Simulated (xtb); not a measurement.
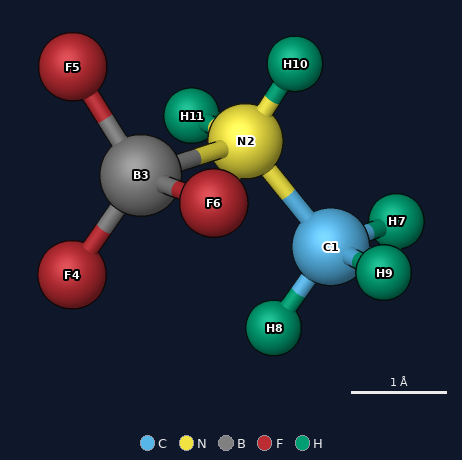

Fig. 1: The structure (ball-and-stick view, seen at a tilt; atoms are numbered from 1 in the order of the input). Bond lengths as drawn: B–F 1.35 to 1.36 Å, B–N 1.70 Å, C–H 1.09 Å, C–N 1.47 Å and H–N 1.02 Å.

Run report: CH$_{5}$BF$_{3}$N, calculation of the molecule and its ions

- system: CH$_{5}$BF$_{3}$N, SMILES C[NH2+][B-](F)(F)F
- method: GFN1-xTB, GBSA solvent h2o (xtb 6.7.1)

The geometry was optimised with GFN2-xTB.

What the program printed:
```
* xtb version 6.7.1
   ID    Z sym.   atoms
    1    6 C      1
    2    7 N      2
    3    5 B      3
    4    9 F      4-6
    5    1 H      7-11

           -------------------------------------------------
          |                Calculation Setup                |
           -------------------------------------------------

          program call               : xtb coord --vipea --wbo --gbsa h2o reference --gfn 2
          coordinate file            : coord
          omp threads                :                     1

           -------------------------------------------------
          |                 G F N 1 - x T B                 |
           -------------------------------------------------

      * Hamiltonian:
        H0-scaling (s, p, d)           1.850000    2.250000    2.000000
        zeta-weighting                 0.000000
      * Dispersion:
        s8                             2.400000
        a1                             0.630000
        a2                             5.000000
        s9                             0.000000
      * Repulsion:
        kExp                           1.500000
        rExp                           1.000000
      * Coulomb:
        alpha                          2.000000
        third order                    atomic
        anisotropic                    false
      * Halogen bond correction:
        rad-scale                      1.300000
        damping                        0.440000

      * Solvation model:               GBSA
        Solvent                        h2o
        Parameter file                 internal GFN1-xTB/GBSA
        Dielectric constant                7.8500E+01
        Reference state                gsolv=reference [X=1]
        Free energy shift                  3.8874E-03 Eh       2.4394E+00 kcal/mol
        Temperature                        2.9815E+02 K
        Density                            9.9800E-01 kg/L
        Solvent mass                       1.8000E+01 g/mol
        Interaction kernel             Still
        Born radius scaling (c1)           1.5808E+00
        Born radii integrator          GBOBC
        Born offset                        1.3596E-02 a0       2.5692E-02 AA
        H-bond correction              true
        Ion screening                  false
        Surface tension                    1.0000E-05 Eh       1.5569E+01 dyn/cm
        Grid points                               230 per atom

          ...................................................
          :                      SETUP                      :
          :.................................................:
          :  # basis functions                  34          :
          :  # atomic orbitals                  34          :
          :  # shells                           22          :
          :  # electrons                        38          :
          :  # halogen bonds                     0          :
          :  max. iterations                   250          :
          :  Hamiltonian                  GFN1-xTB          :
          :  restarted?                      false          :
          :  GBSA solvation                   true          :
          :  PC potential                    false          :
          :  electronic temp.          300.0000000     K    :
          :  accuracy                    1.0000000          :
          :  -> integral cutoff          0.2500000E+02      :
          :  -> integral neglect         0.1000000E-07      :
          :  -> SCF convergence          0.1000000E-05 Eh   :
          :  -> wf. convergence          0.2000000E-04 e    :
          :  Broyden damping             0.4000000          :
          :  net charge                          0          :
          :  unpaired electrons                  0          :
          ...................................................

 iter      E             dE          RMSdq      gap      omega  full diag
   1    -25.0510481 -0.250510E+02  0.730E+00    8.48       0.0  T
   2    -25.1540639 -0.103016E+00  0.417E+00    9.09       1.0  T
   3    -25.1551441 -0.108022E-02  0.122E+00    9.28       1.0  T
   4    -25.1567120 -0.156791E-02  0.473E-01    9.21       1.0  T
   5    -25.1586269 -0.191491E-02  0.268E-01    9.21       1.0  T
   6    -25.1594942 -0.867235E-03  0.585E-02    9.22       1.0  T
   7    -25.1595355 -0.413460E-04  0.634E-03    9.22       4.8  T
   8    -25.1595359 -0.409743E-06  0.161E-03    9.22      18.7  T
   9    -25.1595359 -0.318344E-07  0.663E-05    9.22     454.9  T
  10    -25.1595359  0.137774E-10  0.529E-05    9.22     569.5  T

   *** convergence criteria satisfied after 10 iterations ***

         #    Occupation            Energy/Eh            Energy/eV
      -------------------------------------------------------------
         1        2.0000           -0.8383382             -22.8123
       ...           ...                  ...                  ...
        13        2.0000           -0.5290870             -14.3972
        14        2.0000           -0.5281889             -14.3728
        15        2.0000           -0.5214880             -14.1904
        16        2.0000           -0.5179145             -14.0932
        17        2.0000           -0.5173681             -14.0783
        18        2.0000           -0.5170402             -14.0694
        19        2.0000           -0.4799981             -13.0614 (HOMO)
        20                         -0.1413404              -3.8461 (LUMO)
        21                         -0.1319550              -3.5907
        22                         -0.0936388              -2.5480
        23                         -0.0721404              -1.9630
        24                         -0.0580726              -1.5802
       ...                                ...                  ...
        34                          0.4909456              13.3593
      -------------------------------------------------------------
                  HL-Gap            0.3386577 Eh            9.2153 eV
             Fermi-level           -0.3106692 Eh           -8.4537 eV

 SCC (total)                   0 d,  0 h,  0 min,  0.008 sec
 SCC setup                      ...        0 min,  0.000 sec (  4.838%)
 Dispersion                     ...        0 min,  0.000 sec (  0.348%)
 classical contributions        ...        0 min,  0.000 sec (  0.299%)
 integral evaluation            ...        0 min,  0.002 sec ( 23.071%)
 iterations                     ...        0 min,  0.002 sec ( 27.034%)
 molecular gradient             ...        0 min,  0.003 sec ( 43.141%)
 printout                       ...        0 min,  0.000 sec (  1.139%)

         :::::::::::::::::::::::::::::::::::::::::::::::::::::
         ::                     SUMMARY                     ::
         :::::::::::::::::::::::::::::::::::::::::::::::::::::
         :: total energy             -25.024187109261 Eh    ::
         :: total w/o Gsasa/hb       -25.027181139884 Eh    ::
         :: gradient norm              0.046824082281 Eh/a0 ::
         :: HOMO-LUMO gap              9.215344599544 eV    ::
         ::.................................................::
         :: SCC energy               -25.159535943018 Eh    ::
         :: -> electrostatic           0.108433472207 Eh    ::
         :: -> Gsolv                  -0.019357036292 Eh    ::
         ::    -> Gelec               -0.022351066914 Eh    ::
         ::    -> Gsasa                0.004830083207 Eh    ::
         ::    -> Ghb                 -0.005723422427 Eh    ::
         ::    -> Gshift               0.003887369843 Eh    ::
         :: repulsion energy           0.138274073944 Eh    ::
         :: dispersion energy         -0.002925240187 Eh    ::
         :: halogen bond corr.         0.000000000000 Eh    ::
         :: add. restraining           0.000000000000 Eh    ::
         :: total charge              -0.000000000000 e     ::
         :::::::::::::::::::::::::::::::::::::::::::::::::::::

           -------------------------------------------------
          |        vertical delta SCC IP calculation        |
           -------------------------------------------------

 iter      E             dE          RMSdq      gap      omega  full diag
   1    -24.6292956 -0.246293E+02  0.140E+00    9.22       0.0  T
   2    -24.6424583 -0.131627E-01  0.647E-01    9.67       1.0  T
   3    -24.6431016 -0.643322E-03  0.414E-01    9.79       1.0  T
   4    -24.6431884 -0.868102E-04  0.121E-01    9.88       1.0  T
   5    -24.6431982 -0.975811E-05  0.234E-02    9.86       1.3  T
   6    -24.6432010 -0.278393E-05  0.391E-03    9.86       7.7  T
   7    -24.6432010 -0.447365E-07  0.177E-03    9.86      17.0  T
   8    -24.6432010 -0.384325E-08  0.173E-04    9.86     173.8  T
   9    -24.6432010 -0.122206E-09  0.860E-05    9.86     350.8  T
     SCC iter.                  ...        0 min,  0.002 sec
     gradient                   ...        0 min,  0.003 sec
------------------------------------------------------------------------
empirical IP shift (eV):    4.8455
delta SCC IP (eV):    9.2047
------------------------------------------------------------------------
           -------------------------------------------------
          |        vertical delta SCC EA calculation        |
           -------------------------------------------------

 iter      E             dE          RMSdq      gap      omega  full diag
   1    -25.2435870 -0.252436E+02  0.175E+00    0.10       0.0  T
   2    -25.2504035 -0.681644E-02  0.149E+00    0.14       1.0  T
   3    -25.2548355 -0.443206E-02  0.131E+00    0.46       1.0  T
   4    -25.2672651 -0.124296E-01  0.773E-01    0.15       1.0  T
   5    -25.2337083  0.335568E-01  0.152E+00    0.31       1.0  T
   6    -25.2612208 -0.275125E-01  0.756E-01    0.11       1.0  T
   7    -25.2707662 -0.954542E-02  0.515E-02    0.11       1.0  T
   8    -25.2700702  0.696001E-03  0.210E-01    0.10       1.0  T
   9    -25.2708006 -0.730338E-03  0.190E-02    0.10       1.6  T
  10    -25.2707987  0.187176E-05  0.218E-02    0.10       1.4  T
  11    -25.2708053 -0.665103E-05  0.794E-03    0.10       3.8  T
  12    -25.2708064 -0.104852E-05  0.105E-03    0.10      28.8  T
  13    -25.2708064 -0.997946E-08  0.600E-04    0.10      50.3  T
  14    -25.2708064 -0.496233E-08  0.248E-04    0.10     121.5  T
  15    -25.2708064 -0.102931E-08  0.215E-05    0.10    1404.9  T
  16    -25.2708064 -0.681766E-11  0.341E-06    0.10    8852.7  T
     SCC iter.                  ...        0 min,  0.002 sec
     gradient                   ...        0 min,  0.004 sec
------------------------------------------------------------------------
empirical EA shift (eV):    4.8455
delta SCC EA (eV):   -1.8177
------------------------------------------------------------------------
           -------------------------------------------------
          |                Property Printout                |
           -------------------------------------------------

    * Orbital Energies and Occupations

         #    Occupation            Energy/Eh            Energy/eV
      -------------------------------------------------------------
         1        2.0000           -0.8148990             -22.1745
       ...           ...                  ...                  ...
         8        2.0000           -0.5567417             -15.1497
         9        2.0000           -0.5465638             -14.8728
        10        2.0000           -0.5406392             -14.7115
        11        2.0000           -0.5137154             -13.9789
        12        2.0000           -0.5074978             -13.8097
        13        2.0000           -0.5029771             -13.6867
        14        2.0000           -0.4973569             -13.5338
        15        2.0000           -0.4970038             -13.5242
        16        2.0000           -0.4969648             -13.5231
        17        2.0000           -0.4823257             -13.1248
        18        2.0000           -0.4561497             -12.4125
        19        2.0000           -0.4290637             -11.6754
        20        0.8752           -0.0826217              -2.2483 (HOMO)
        21        0.1248           -0.0789212              -2.1476 (LUMO)
        22                         -0.0392970              -1.0693
        23                         -0.0155647              -0.4235
        24                         -0.0017462              -0.0475
        25                          0.0324196               0.8822
        26                          0.1017636               2.7691
        27                          0.1250870               3.4038
        28                          0.2495272               6.7900
        29                          0.2914223               7.9300
        30                          0.2946200               8.0170
        31                          0.3345784               9.1043
       ...                                ...                  ...
        34                          0.5456352              14.8475
      -------------------------------------------------------------
                  HL-Gap            0.0037005 Eh            0.1007 eV
             Fermi-level           -0.1683071 Eh           -4.5799 eV

  Mulliken/CM5 charges         n(s)   n(p)   n(d)
     1C     0.10400  0.01139   1.017  2.879  0.000
     2N    -0.26085 -0.72367   1.475  3.786  0.000
     3B     0.69438  0.52417   0.742  1.563  0.000
     4F    -0.40316 -0.35352   1.809  5.594  0.000
     5F    -0.40968 -0.35985   1.811  5.599  0.000
     6F    -0.40244 -0.35266   1.808  5.594  0.000
     7H    -0.15035 -0.09053   1.150  0.000  0.000
     8H    -0.16091 -0.09708   1.161  0.000  0.000
     9H    -0.16077 -0.09688   1.161  0.000  0.000
    10H     0.07496  0.26941   0.925  0.000  0.000
    11H     0.07481  0.26923   0.925  0.000  0.000

Wiberg/Mayer (AO) data.
largest (>0.10) Wiberg bond orders for each atom

 ---------------------------------------------------------------------------
     #   Z sym  total        # sym  WBO       # sym  WBO       # sym  WBO
 ---------------------------------------------------------------------------
     1   6 C    3.904 --     9 H    0.982     8 H    0.982     7 H    0.976
                             2 N    0.913
     2   7 N    3.510 --     1 C    0.913    10 H    0.909    11 H    0.909
                             3 B    0.677
     3   5 B    3.237 --     6 F    0.847     4 F    0.846     5 F    0.837
                             2 N    0.677
     4   9 F    0.946 --     3 B    0.846
     5   9 F    0.936 --     3 B    0.837
     6   9 F    0.947 --     3 B    0.847
     7   1 H    1.187 --     1 C    0.976
     8   1 H    1.239 --     1 C    0.982
     9   1 H    1.239 --     1 C    0.982
    10   1 H    1.118 --     2 N    0.909
    11   1 H    1.118 --     2 N    0.909
 ---------------------------------------------------------------------------

Topologies differ in total number of bonds
Writing topology from bond orders to xtbtopo.mol

 dipole moment from electron density (au)
     X       Y       Z
   1.2311  -0.8263  -0.1410  total (Debye):    3.786

           -------------------------------------------------
          | TOTAL ENERGY              -25.135457560793 Eh   |
          | GRADIENT NORM               0.084930988373 Eh/α |
          | HOMO-LUMO GAP               0.100695270976 eV   |
           -------------------------------------------------

------------------------------------------------------------------------
------------------------------------------------------------------------
 total:
 *  cpu-time:     0 d,  0 h,  0 min,  0.030 sec
 * ratio c/w:     0.998 speedup
 SCF:
 *  cpu-time:     0 d,  0 h,  0 min,  0.023 sec
 * ratio c/w:     0.998 speedup
```

Standard error:
```
normal termination of xtb
```

This output came from the following input.

The input (coord):
```
$coord angs
     0.0136460    -0.9467750     0.9237740  C
     0.5610370    -0.2161720    -0.2226940  N
    -0.4163270     1.0782570    -0.7368870  B
    -1.5948430     0.5096050    -1.0813340  F
     0.2685400     1.5970460    -1.7857090  F
    -0.4898050     1.9037800     0.3311860  F
     0.6654260    -1.7666090     1.2245870  H
    -0.9660170    -1.3348160     0.6528340  H
    -0.1098310    -0.2512840     1.7509630  H
     1.4674770     0.1932330    -0.0024440  H
     0.6660990    -0.8233650    -1.0338770  H
$end
```

Launched with:
```bash
xtb coord --vipea --wbo --gbsa h2o reference --gfn 2 | tee coord.out
```

Key numbers:

- outcome: converged
- electrons treated: 38
- total energy: −25.024187 hartree
- dispersion energy: −0.002925 hartree
- solvation energy: −0.019357 hartree
- basis functions: 34
- hardware: 1 thread of Intel Xeon (Sapphire Rapids), 16 GiB of memory available, shared host
- peak memory: 0.068 GiB
